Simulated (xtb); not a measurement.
# A workflow on CH5B2N (SMILES NB1BC1)

Aim: a structure relaxation (singlet CH5B2N, GFN1-xTB), then a geometry optimisation (doublet CH3B2, GFN1-xTB) of CH5B2N and its partners. 

Program for the calculation: xtb 6.7.1 later snapshot.

## 1. The structure to begin with

CH5B2N has 9 atoms, charge 0, and is taken as a singlet. As SMILES, `NB1BC1`. The shape is that of a GFN2-xTB optimisation. The run starts from this shape.

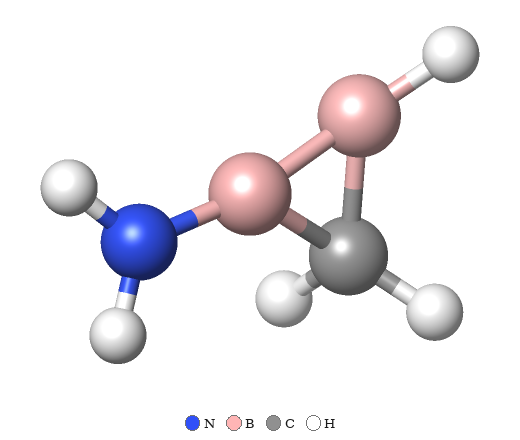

The structure, seen from a chosen angle (nitrogen blue, boron pink, carbon grey, hydrogen white).

## 2. A geometry optimisation at GFN1-xTB (run 1)

struc.xyz reads:

```xyz
9
CH5B2N
N     -0.623030     1.227390    -0.940240
B      0.202930     0.282530    -0.364260
B      1.209190    -0.840280    -0.002640
C     -0.081120    -0.774080     0.832740
H     -0.488690     1.600580    -1.866250
H     -1.440490     1.611660    -0.491870
H      2.273100    -1.172960     0.338210
H     -1.077300    -1.123800     0.581830
H      0.025400    -0.811050     1.912470
```

Command:

```
xtb struc.xyz -o --gfn 1 --parallel 1 | tee struc.out
```

The log of the run:

```text
* xtb version 6.7.1
[...]
          :  # basis functions                  26          :
[...]
          :  # electrons                        20          :
[...]
          :  Hamiltonian                  GFN1-xTB          :
[...]
          :  net charge                          0          :
          :  unpaired electrons                  0          :
[...]
   *** convergence criteria satisfied after 8 iterations ***
[...]
   *** GEOMETRY OPTIMIZATION CONVERGED AFTER 11 ITERATIONS ***
[...]
   *** convergence criteria satisfied after 3 iterations ***
[...]
         ::                     SUMMARY                     ::
         :::::::::::::::::::::::::::::::::::::::::::::::::::::
         :: total energy             -10.780706127774 Eh    ::
         :: gradient norm              0.000496794643 Eh/a0 ::
         :: HOMO-LUMO gap              3.099867193075 eV    ::
         ::.................................................::
         :: SCC energy               -10.950345916096 Eh    ::
         :: -> electrostatic           0.016296089599 Eh    ::
         :: repulsion energy           0.171774382803 Eh    ::
         :: dispersion energy         -0.002134594482 Eh    ::
         :: halogen bond corr.         0.000000000000 Eh    ::
         :: add. restraining           0.000000000000 Eh    ::
         :: total charge              -0.000000000000 e     ::
         :::::::::::::::::::::::::::::::::::::::::::::::::::::
[...]
        10        2.0000           -0.3797159             -10.3326 (HOMO)
        11                         -0.2657978              -7.2327 (LUMO)
[...]
     #   Z sym  total        # sym  WBO       # sym  WBO       # sym  WBO
 ---------------------------------------------------------------------------
     1   7      3.266 --     2      1.338     5      0.924     6      0.923
     2   5      3.353 --     1      1.338     3      1.182     4      0.736
     3   5      3.471 --     4      1.268     2      1.182     7      0.952
     4   6      3.958 --     3      1.268     9      0.953     8      0.937
                             2      0.736
     5   1      0.965 --     1      0.924
     6   1      0.960 --     1      0.923
     7   1      0.996 --     3      0.952
     8   1      1.006 --     4      0.937
     9   1      1.003 --     4      0.953
 ---------------------------------------------------------------------------
[...]
          | TOTAL ENERGY              -10.780706127774 Eh   |
          | GRADIENT NORM               0.000496794643 Eh/α |
          | HOMO-LUMO GAP               3.099867193075 eV   |
           -------------------------------------------------
[...]
```

Standard error:

```text
normal termination of xtb
```

It also wrote xtbopt.xyz:

```text
9
 energy: -10.780706127774 gnorm: 0.000496794643 xtb: 6.7.1
N           -0.62844134103336        1.20983039743245       -0.95799790718225
B            0.25254986436322        0.28352015740614       -0.42768746685145
B            1.17709318092000       -0.86707148420353        0.00926622630101
C           -0.07568185405854       -0.80291540006401        0.86745219427047
H           -0.53857689913558        1.55267532720191       -1.89673076305420
H           -1.37410638080271        1.63196382189998       -0.43549539044917
H            2.28471529645591       -1.07347056151678        0.34355758903245
H           -1.09312944797120       -1.01881564600340        0.55096146811143
H           -0.00443241873773       -0.91572661215276        1.94666404982171
```

Wall time 0.05 s (1 thread of Arm Neoverse V2, shared host).

The path in brief:

```csv
step,energy from the first frame kept (eV)
0,0.0000
1,-0.0204
2,-0.0281
3,-0.0307
4,-0.0340
5,-0.0359
6,-0.0379
7,-0.0389
8,-0.0392
9,-0.0393
10,-0.0393
```

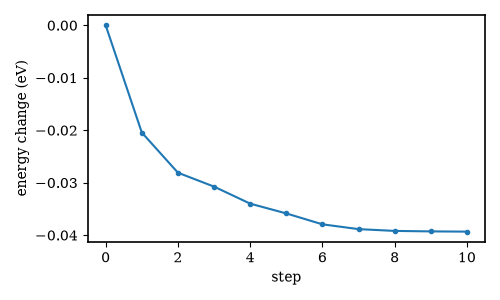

Energy along the run.

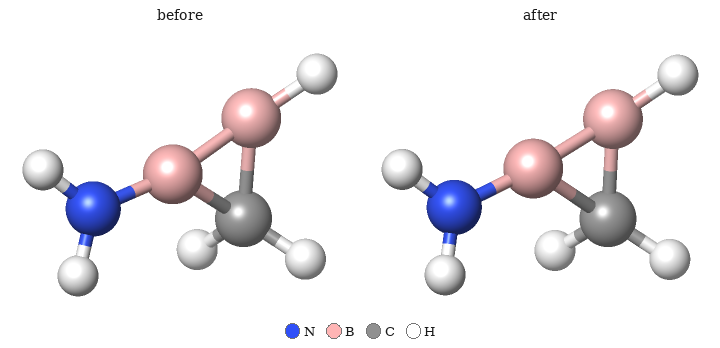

Before and after, at one scale.

After the run. Bond lengths: N1–B2 1.384 Å, B2–B3 1.539 Å, B3–C4 1.520 Å, N1–H5 1.003 Å, N1–H6 1.004 Å, B3–H7 1.175 Å, C4–H8 1.087 Å, C4–H9 1.087 Å. Angles: N1–B2–B3 172.5°, B2–B3–C4 68.5°, B2–N1–H5 122.0°, B2–N1–H6 123.7°, B2–B3–H7 141.1°, C4–B3–H7 128.6°, B3–C4–H8 126.8°, B3–C4–H9 120.1°, H5–N1–H6 114.2°, H8–C4–H9 109.2°. A long bond or contact: B2–C4 1.722 Å.

## 3. CH3B2: a geometry optimisation at GFN1-xTB (run 3)

geom.xyz reads:

```xyz
6

B      0.202930     0.282530    -0.364260
B      1.209190    -0.840280    -0.002640
C     -0.081120    -0.774080     0.832740
H      2.273100    -1.172960     0.338210
H     -1.077300    -1.123800     0.581830
H      0.025400    -0.811050     1.912470
```

Command:

```
xtb --gfn 1 -o -u 1 -- geom.xyz > geom.out
```

The log of the run:

```text
* xtb version 6.7.1
[...]
          :  # basis functions                  18          :
[...]
          :  # electrons                        13          :
[...]
          :  Hamiltonian                  GFN1-xTB          :
[...]
          :  net charge                          0          :
          :  unpaired electrons                  1          :
[...]
   *** convergence criteria satisfied after 9 iterations ***
[...]
   *** GEOMETRY OPTIMIZATION CONVERGED AFTER 11 ITERATIONS ***
[...]
   *** convergence criteria satisfied after 3 iterations ***
[...]
         ::                     SUMMARY                     ::
         :::::::::::::::::::::::::::::::::::::::::::::::::::::
         :: total energy              -6.370366406743 Eh    ::
         :: gradient norm              0.000613839711 Eh/a0 ::
         :: HOMO-LUMO gap              1.261057797272 eV    ::
         ::.................................................::
         :: SCC energy                -6.471672679211 Eh    ::
         :: -> electrostatic           0.000730734095 Eh    ::
         :: repulsion energy           0.102489087575 Eh    ::
         :: dispersion energy         -0.001182815107 Eh    ::
         :: halogen bond corr.         0.000000000000 Eh    ::
         :: add. restraining           0.000000000000 Eh    ::
         :: total charge               0.000000000000 e     ::
         :::::::::::::::::::::::::::::::::::::::::::::::::::::
[...]
         7        1.0000           -0.3352578              -9.1228 (HOMO)
         8                         -0.2889148              -7.8618 (LUMO)
[...]
     #   Z sym  total        # sym  WBO       # sym  WBO       # sym  WBO
 ---------------------------------------------------------------------------
     1   5      2.291 --     2      1.210     3      0.909     5      0.100
     2   5      3.401 --     3      1.220     1      1.210     4      0.942
     3   6      3.971 --     2      1.220     6      0.942     1      0.909
                             5      0.890
     4   1      0.996 --     2      0.942
     5   1      1.032 --     3      0.890     1      0.100
     6   1      1.002 --     3      0.942
 ---------------------------------------------------------------------------
[...]
          | TOTAL ENERGY               -6.370366406743 Eh   |
          | GRADIENT NORM               0.000613839711 Eh/α |
          | HOMO-LUMO GAP               1.261057797272 eV   |
           -------------------------------------------------
[...]
```

Standard error:

```text
normal termination of xtb
```

It also wrote xtbopt.xyz:

```text
6
 energy: -6.370366406743 gnorm: 0.000613839711 xtb: 6.7.1
B            0.16128145427844        0.17300072879022       -0.46620509680798
B            1.20253745553214       -0.87280960738550        0.03075374099171
C           -0.05139779366268       -0.77418747920667        0.89334092631589
H            2.32303457434861       -1.07897259130165        0.31923121251997
H           -1.07886916122389       -0.92869000527028        0.55768032788376
H           -0.00438652927262       -0.95798104562612        1.96354888909664
```

Wall time 0.034 s (1 thread of Arm Neoverse V2, shared host).

The path in brief:

```csv
step,energy from the first frame kept (eV)
0,0.0000
1,-0.0449
2,-0.0525
3,-0.0560
4,-0.0583
5,-0.0597
6,-0.0624
7,-0.0640
8,-0.0653
9,-0.0655
10,-0.0655
```

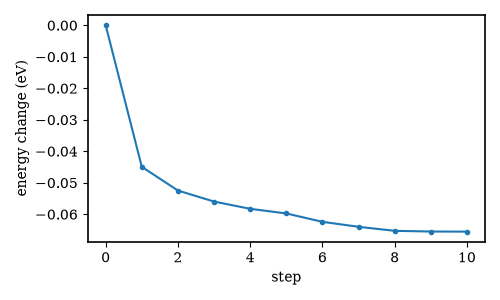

Energy along the run.

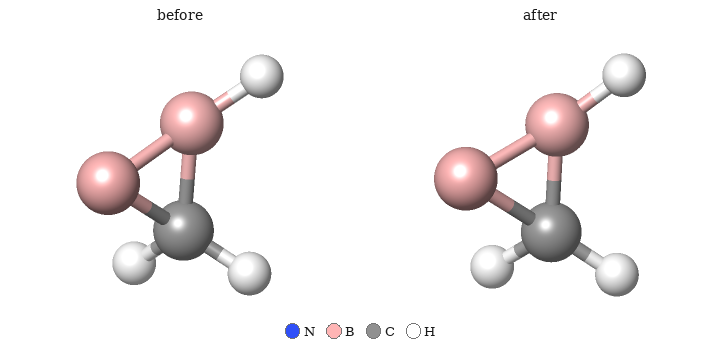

Before and after, at one scale.

After the run. Bond lengths: B1–B2 1.557 Å, B1–C3 1.671 Å, B2–C3 1.525 Å, B2–H4 1.175 Å, C3–H5 1.092 Å, C3–H6 1.087 Å. Angles: B1–B2–C3 65.6°, B2–B1–C3 56.3°, B1–C3–B2 58.1°, B1–B2–H4 146.5°, C3–B2–H4 131.0°, B1–C3–H5 87.1°, B1–C3–H6 153.1°, B2–C3–H5 126.2°, B2–C3–H6 120.7°, H5–C3–H6 108.6°.

## 4. What came out

```
                                quantity         value
run 1, GFN1-xTB: total energy at the end  -10.78071 Eh
          run 1, GFN1-xTB: dipole moment        3.43 D
            run 1, GFN1-xTB: HOMO energy     -10.33 eV
            run 1, GFN1-xTB: LUMO energy      -7.23 eV
          run 1, GFN1-xTB: HOMO–LUMO gap       3.10 eV
      run 1, GFN1-xTB: dispersion energy  -5.60 kJ/mol
          CH3B2: total energy at the end   -6.37037 Eh
                    CH3B2: dipole moment        1.49 D
      CH3B2: HOMO energy (partly filled)      -9.12 eV
                      CH3B2: LUMO energy      -7.86 eV
                CH3B2: dispersion energy  -3.11 kJ/mol
```

The optimisation (run 1, GFN1-xTB) took 11 steps and changed the energy by -0.039 eV. Mulliken charges (run 1, GFN1-xTB) run from -0.45 on N1 to +0.21 on H6. The optimisation (CH3B2) took 11 steps and changed the energy by -0.066 eV. Mulliken charges (CH3B2) run from -0.15 on C3 to +0.09 on B2.
